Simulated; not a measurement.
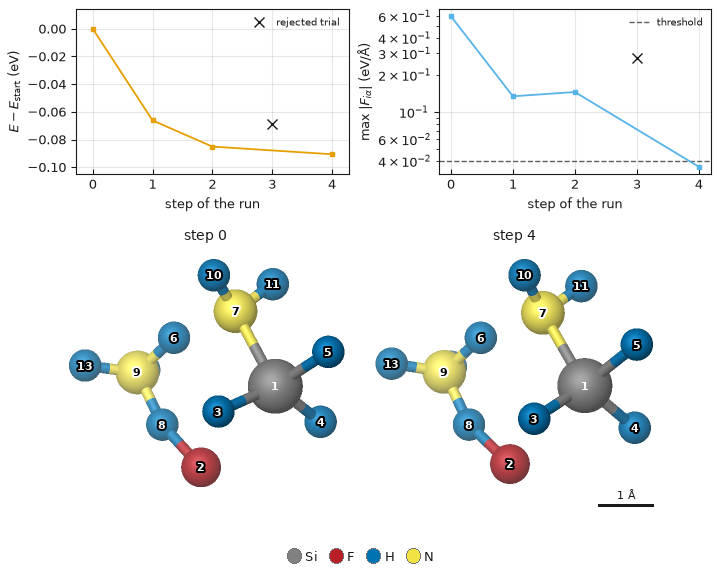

First and last geometry of a constrained relaxation of SiN2H9F, with the history of the run. A ball-and-stick model, seen from a free direction.

The reaction that was planned forms Si1–N7, H6–N9, F2–H8 and breaks Si1–F2, H6–N7, H8–N9 (atoms numbered from 1 in input order).

Theory: RKS PBE0-D4/def2-SVP.

Input
```yaml
crystal:
  periodic: [false, false, false]
  atoms:
    - {symbol: Si, position_ang: [-1.039600, -1.220000, 0.382600]}
    - {symbol: F, position_ang: [0.529300, -1.097100, -1.409100]}
    - {symbol: H, position_ang: [-1.779600, -0.922100, -0.831600]}
    - {symbol: H, position_ang: [0.053300, -2.125800, 0.685300]}
    - {symbol: H, position_ang: [-2.102900, -1.613500, 1.353400]}
    - {symbol: H, position_ang: [0.591800, 0.999400, -0.003200]}
    - {symbol: N, position_ang: [-0.486900, 0.387700, 0.971800]}
    - {symbol: H, position_ang: [1.034800, 0.057100, -1.251200]}
    - {symbol: N, position_ang: [1.280800, 1.116300, -0.829300]}
    - {symbol: H, position_ang: [-1.259400, 1.035700, 1.039400]}
    - {symbol: H, position_ang: [-0.081900, 0.319100, 1.894700]}
    - {symbol: H, position_ang: [2.244700, 1.207000, -0.536900]}
    - {symbol: H, position_ang: [1.015600, 1.856300, -1.465900]}
basis:
  gaussian: {orbitals: def2-SVP}
hamiltonian: {xc: pbe0, dispersion: d4}
relax: {f_tol: 0.04, max_steps: 150, escape_saddle: false, constraints: [{distance: [0, 6]}, {distance: [5, 8]}, {distance: [1, 7]}, {distance: [0, 1]}, {distance: [5, 6]}, {distance: [7, 8]}]}
```

Command:
```bash
dft run in.yaml --threads 8 --pin off --events-out ev --progress --plain --max-ram 19148MiB
```

Question: Did the run converge, and what did it change?

Answer: It converged. After 3 accepted moves (4 points after the start) the energy has fallen by 0.091 eV. Largest force component left free by the constraints: 0.6 eV/Å at the start, 0.036 eV/Å at the end. The line search rejected the trial step at point 3 of the run, counted from 0. The largest move after the best rigid fit is that of H3, 0.21 Å. By element the largest moves are H 0.21 Å, F 0.07 Å, N 0.05 Å, Si 0.02 Å. Near-neighbour distances that change, for instance: Si1–H3 1.453 → 1.485 Å, Si1–H5 1.493 → 1.522 Å, N7–H10 1.011 → 1.023 Å. Bond angles that change, for instance: H3–Si1–H4 133.3° → 123.8°, H3–Si1–N7 104.3° → 111.5°, H4–Si1–N7 105.0° → 111.8°.

Time and hardware: the PBE0-D4/def2-SVP run behind this (13 atoms in its input) took 4 s of wall time on 8 threads of Intel Xeon Platinum 8488C. The host was shared, and the program was a development build.
